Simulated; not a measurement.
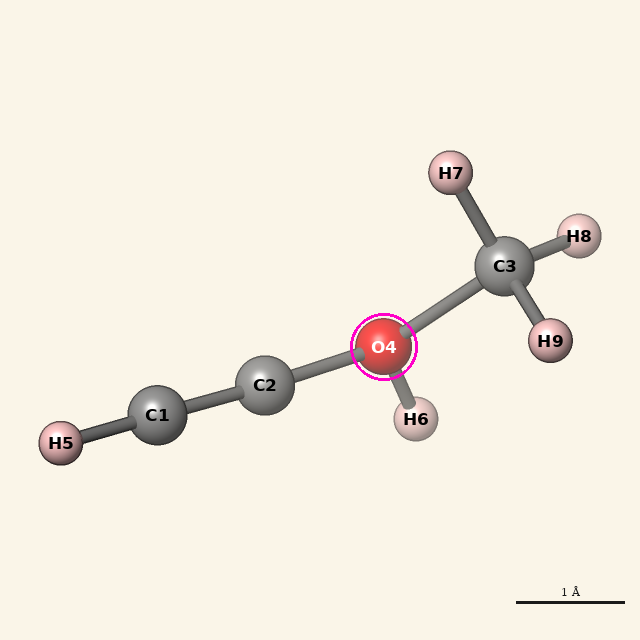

Orthographic view. Atoms fade into the background with distance from the viewer. State: charge +1, singlet. The geometry was computed by an optimisation with PBE-D4/def2-SVP. No frequency run is at hand to confirm it as a minimum.

**Which atoms are bonded to the circled atom?**

The circled atom is O4; it is bonded to C2, C3, H6.

**Which two atoms are farthest apart in space?**

H5 and H8, 5.56 Å.

**Which atom is farthest from the viewer?**

H6, 1.4 Å behind the mean position.

**Of C3 and H9, which is nearer the viewer?**

H9; the bond to C3 points away from the viewer, so it looks shorter than its 1.10 Å.

The run behind this (9 atoms in its input) took 40 s (wall time) on 2 threads of Arm Neoverse V2. The host was shared, and the program was a development build.
